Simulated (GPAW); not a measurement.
# Li chain with a Pd atom on top of one atom: one junction, four ways to compute it

The conductance of a Li chain with a Pd atom on top of one atom at zero bias, for electrons of each energy, on one geometry (GPAW), by PBE and DZP basis; PBE and SZP basis; PBE and SZ basis; LDA and DZP basis. SZ, SZP and DZP are atomic-orbital bases of growing size. The atoms stand where they were built, without relaxation. Both spins are treated alike.

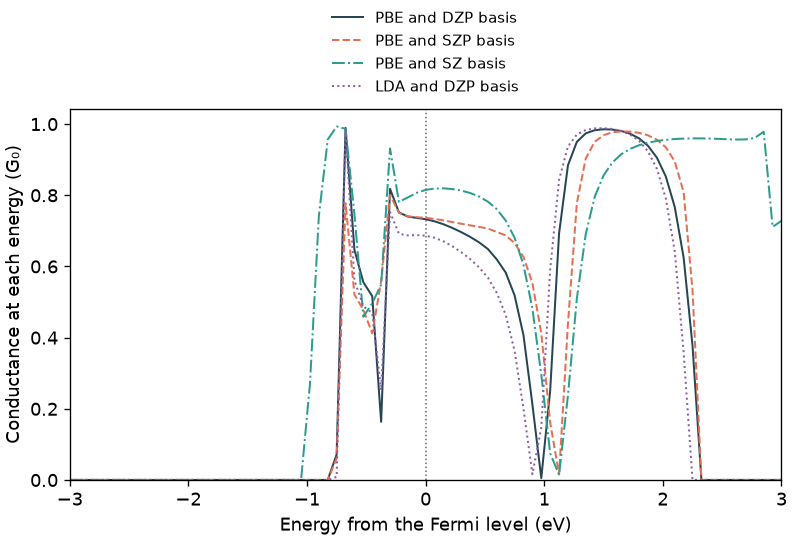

| run | conductance at the Fermi level (G₀ = 2e²/h) |
| --- | --- |
| PBE and DZP basis | 0.732 |
| PBE and SZP basis | 0.736 |
| PBE and SZ basis | 0.815 |
| LDA and DZP basis | 0.686 |

At the Fermi level the conductances lie within 19 % of each other. The largest difference from the first one anywhere in the window is 0.98 G₀. Peaks and dips narrower than the step between energies can be missed or misdrawn.

Wall times in the study that this comes from, which may hold more runs than are used here (GPAW, transmission, Li11Pd, 12 atoms, k-mesh 1×1×3, transverse mesh 1×1), all on 1 thread of Arm Neoverse V1, shared host:

| level | basis | wall time |
| --- | --- | --- |
| PBE, LCAO | dzp | 30 s |
| PBE, LCAO | szp(dzp) | 28 s |
| PBE, LCAO | sz(dzp) | 23 s |
| LDA, LCAO | dzp | 25 s |
